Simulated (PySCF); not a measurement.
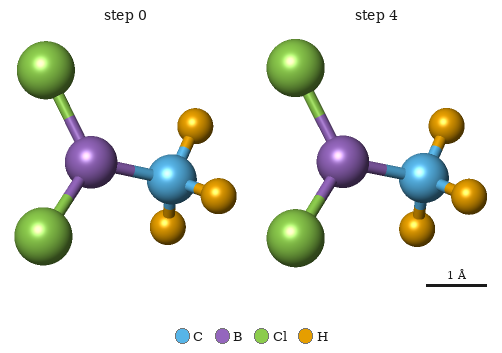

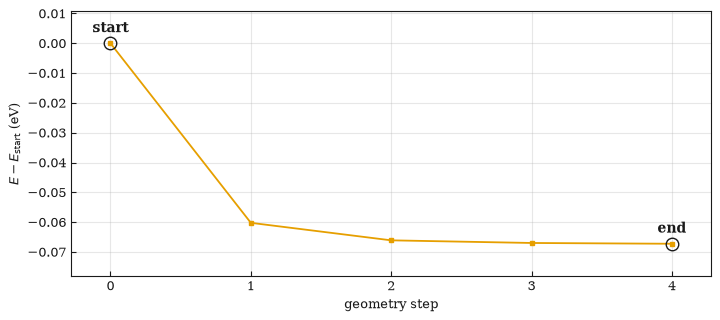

First and last geometry of a relaxation of CH3BCl2, with the history of the run. The picture is a ball-and-stick view, seen at a tilt.

The start comes from GFN2-xTB. Its atoms were then displaced at random by about 0.01 Å.

Method: PySCF 2.14.0, density-fitted response routines, PBE0-D3(BJ)/def2-SVP geometry optimisation, gas phase. 

Question: Read the history and describe the run.

Answer: It converged. Over 4 geometry steps the energy falls by 0.067 eV. The largest move after the best rigid fit is that of an H atom, 0.048 Å. By element the largest moves are H 0.048 Å, Cl 0.045 Å, C 0.032 Å, B 0.019 Å. Among the contacts that change: B–Cl 1.713 → 1.753 Å, C–H 1.077 → 1.103 Å, B–Cl 1.736 → 1.757 Å, C–H 1.113 → 1.097 Å. Among the angles between lasting bonds that change: H–C–H 105.4° → 109.0°, B–C–H 113.4° → 109.8°, H–C–H 106.4° → 109.3°. Cost: 16 s on 1 thread of Arm Neoverse N1 (shared host).

```tsv
step	E − E(0), eV
0	0.0000
1	-0.0602
2	-0.0661
3	-0.0670
4	-0.0672
```
